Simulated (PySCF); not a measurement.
# C5H8BNS: what the fields show

The calculation's input:

```
{"job": {"kind": "uv", "xc": "PBE0", "basis": "def2-SVPD", "nstates": 8, "ntriplets": 3}, "charge": 0, "multiplicity": 1}
C     -3.047734     0.228155    -0.039310
C     -1.723430     0.124508     0.031766
C     -0.796624     1.249253     0.132667
N      0.444512     0.963496     0.234350
B      0.579663    -0.492312     0.214692
S      2.125681    -1.324310     0.370778
C      3.294611     0.069858     0.548722
C     -0.880774    -1.126741     0.046542
H     -3.685352    -0.637982    -0.102453
H     -3.537053     1.188161    -0.032794
H     -1.131329     2.279673     0.125796
H      4.021623     0.003979    -0.254083
H      3.791947    -0.029714     1.508299
H      2.733931     0.995794     0.493788
H     -1.014389    -1.690310    -0.879039
H     -1.182881    -1.792564     0.856350
```

Run with:

```sh
OMP_NUM_THREADS=1 python probes_run.py task.json out
```

Geometry: GFN2-xTB.

These are results of PySCF 2.14.0, PBE0/def2-SVPD, SCF density, gas phase, not measurements.

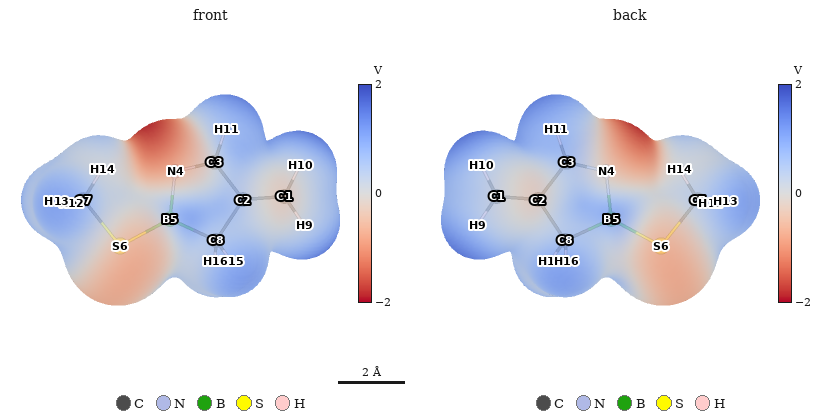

Figure 1. The electrostatic potential painted on the density surface at 0.004 e/bohr³, seen from the front and from behind; the colour scale runs from red (negative) to blue (positive).

**Where is the surface potential most negative and most positive?**

The most negative region (about −1.8 V) lies over N4, the most positive (about +1.5 V) over H9 and H10. N4 is a likely acceptor of a hydrogen bond.

**How polar is the molecule by this calculation?**

Its dipole moment is 1.66 D.

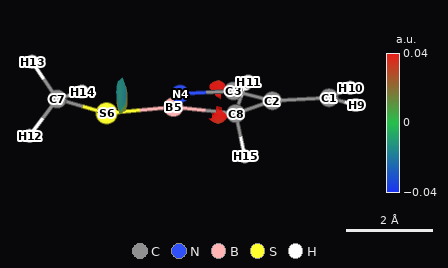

Figure 2. Non-covalent interaction (NCI) plot: the surface where the reduced density gradient is 0.5, for densities under 0.05 a.u., coloured by sign(λ₂)ρ; seen from one side.

**What holds or crowds the atoms apart from the covalent bonds?**

- Between H14 and C7 on one side and N4 and B5 on the other: a weak contact, attractive (blue-green) on one side and crowded (olive to red) on the other
- Inside the ring or cage of C2, C3, N4, B5 and C8: steric crowding (red) (×2)

Run time: the TDDFT PBE0/def2-SVPD run behind this (16 atoms in its input) took 1.9 min on one thread of Intel Xeon at 2.5 GHz, with a peak memory of 1 GiB. The host was shared with other jobs, which can slow a run.
